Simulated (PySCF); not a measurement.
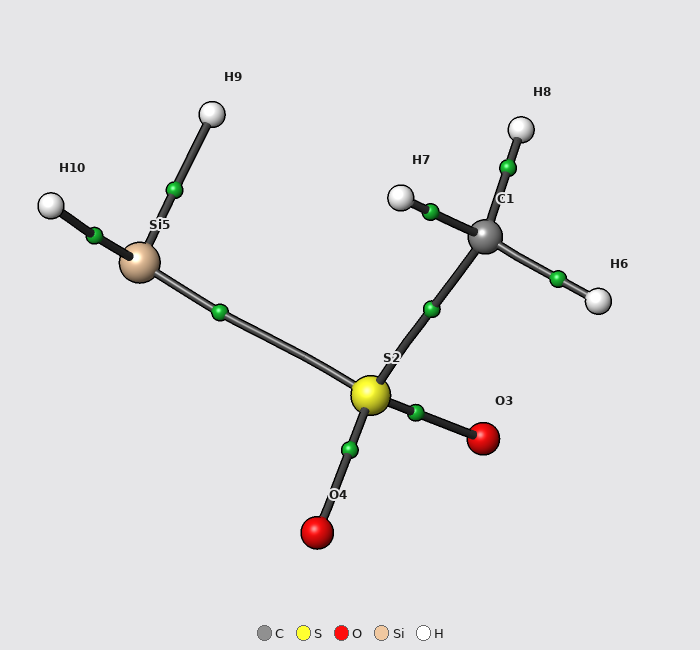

Figure 1: CH5O2SSi, doublet, SMILES `CS(=O)(=O)[SiH2]`. Molecular graph of the electron density (QTAIM): bond paths, bond critical points (green), ring points (magenta, if any); weak paths are dashed.

Computed with PySCF, TPSSh/def2-TZVP, geometry: GFN2-xTB. No frequency check shows the geometry to be a minimum. The stability of the open-shell solution wasn't checked. GFN2-xTB bond lengths at metals and heavier atoms can be off by up to 0.1 Å and shapes distorted, which carries into these values. GFN2-xTB doesn't know the spin state, so this open-shell geometry is rough.

Input script:

```python
import numpy as np
from pyscf import gto, scf, dft
from pyscf.scf import atom_ks, atom_hf
from scipy.linalg import block_diag

def solve(mol, dm0=None, hcore=None):
    mf = (dft.UKS if mol.spin else dft.RKS)(mol, xc='tpssh')
    mf.grids.level = 3
    mf = mf.density_fit(auxbasis='def2-universal-jkfit')
    mf.conv_tol, mf.max_cycle = 1e-8, 80
    if hcore is not None:
        mf.get_hcore = lambda *args: hcore
    mf.kernel(dm0)
    if not mf.converged:
        mf = mf.newton().run(mf.mo_coeff, mf.mo_occ, max_cycle=30)
    assert mf.converged, 'SCF not converged'
    return mf

mol = gto.M(atom='''
C      1.08582     1.50466    -0.00099
S      0.39627    -0.20029     0.00068
O      0.80825    -0.82291    -1.23910
O      0.81133    -0.82171     1.23827
Si    -1.81015     0.02038     0.00031
H      2.16303     1.39923    -0.00394
H      0.74817     2.00502     0.89593
H      0.74594     2.00415    -0.89934
H     -2.06494     0.81932    -1.19963
H     -2.06195     0.82048     1.20436
''', basis='def2-tzvp', charge=0, spin=1, verbose=4)
mf = solve(mol)
mf.analyze()
# spherically averaged free atoms, for the promolecule
atm = atom_ks.get_atm_nrks(mol, xc='tpssh')
pro = block_diag(*[(atm[a[0]][2] * atm[a[0]][3]) @ atm[a[0]][2].T for a in mol._atom])
np.savez('result.npz', e=mf.e_tot, c=mf.mo_coeff, occ=mf.mo_occ, eps=mf.mo_energy, pro=pro, dip=mf.dip_moment(verbose=0), s2=mf.spin_square()[0])
```

Run with:

```sh
OMP_NUM_THREADS=1 python input.py
```

The run took 2.9 min on 1 thread of Arm Neoverse V1 (shared host), peak memory 0.9 GiB.

Partitions, critical points and surface values were worked out afterwards from this run's density.

Question: How many critical points of each kind are there, and does the count close?

Answer: 10 nuclei, 9 bond, 0 ring and 0 cage critical points: 10 − 9 + 0 − 0 = 1, as the Poincaré–Hopf relation requires.

Question: Tabulate density, Laplacian, ellipticity and energy density at the bond critical points (atomic units).

Answer:
```csv
bond,length (Å),ρ (a.u.),∇²ρ (a.u.),ε,H (a.u.)
S2–O4 (2 alike),1.446,0.301,+0.93,0.05,−0.356
C1–H7 (2 alike),1.081,0.286,−1.01,0.00,−0.292
C1–H6,1.082,0.284,−1.00,0.00,−0.289
C1–S2,1.839,0.187,−0.34,0.04,−0.129
Si5–H9,1.464,0.124,+0.19,0.04,−0.077
Si5–H10,1.467,0.124,+0.19,0.04,−0.077
S2–Si5,2.217,0.098,+0.03,0.09,−0.060
```

Question: What kind of interaction is Si5–H10?

Answer: Polar or intermediate (positive Laplacian, negative energy density H): ρ = 0.124, ∇²ρ = +0.19, H = −0.077 a.u.
